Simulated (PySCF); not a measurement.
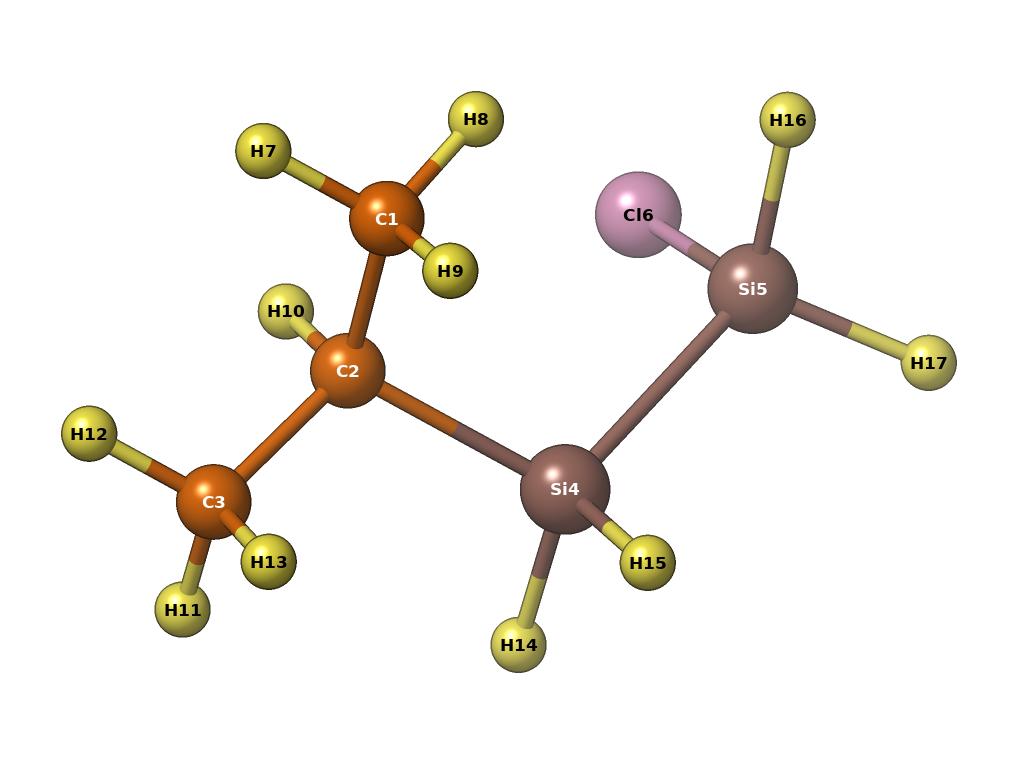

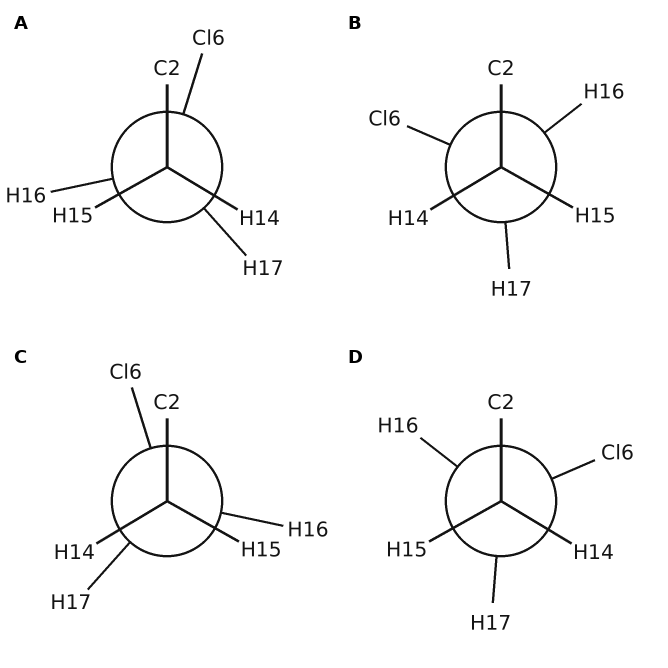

Atoms fade into the background with distance from the viewer. Bonds that would overlap in a projection are set slightly apart. Geometry: an image of a reaction path computed with GFN2-xTB, not a minimum.

Q: Which Newman projection shows the view along Si4–Si5, with Si4 in front?

A: B. The torsion angle C2–Si4–Si5–Cl6 is −66°, synclinal (gauche).

The PBE0/pcSseg-1 NMR shielding run behind this (17 atoms in its input) took 20 s (wall time) on one thread of Arm Neoverse V1, with a peak memory of 0.87 GiB. The host was shared with other jobs.
